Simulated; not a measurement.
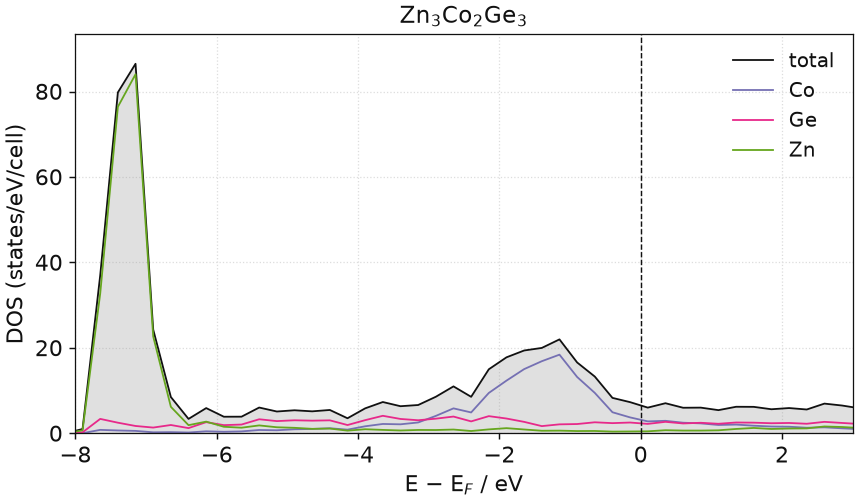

Density of states. Energies are counted from the Fermi level. The partial curves are projected on Löwdin-orthogonalised atomic shells.

The material is Zn3Co2Ge3, space group P1 (No. 1), 16 atoms in the cell, a cell with substituted atoms.

Level of theory: DFT with PBE, PAW plane waves, no spin polarisation, 5×4×2 k mesh, Fermi-Dirac smearing of 0.1 eV.

What is the density of states at the Fermi level?

Answer. It is a metal. The density of states at the Fermi level is about 6.7 per eV and cell (mean within 0.25 eV), or 0.42 per atom.

What carries the states at the Fermi level?

Answer. By projected weight, the states within 0.3 eV of the Fermi level are Co (55 %) and Ge (40 %).

Where is the tallest peak in the window, and which states make it?

Answer. The tallest peak in the window is at −7.2 eV; by projected weight it is Zn almost alone.

The run has no spin polarisation, so a magnetic state may lie lower. The structure was built from a prototype or by substitution, so it need not be a known phase. The atoms aren't at rest in this cell (largest force 3.4 eV/Å), so the relaxed material can differ. The cell is at 9 GPa in this functional.

Timing: the run behind this (16 atoms in its input) took 1.7 min of wall time on 2 threads (processor not recorded). The program was a development build.
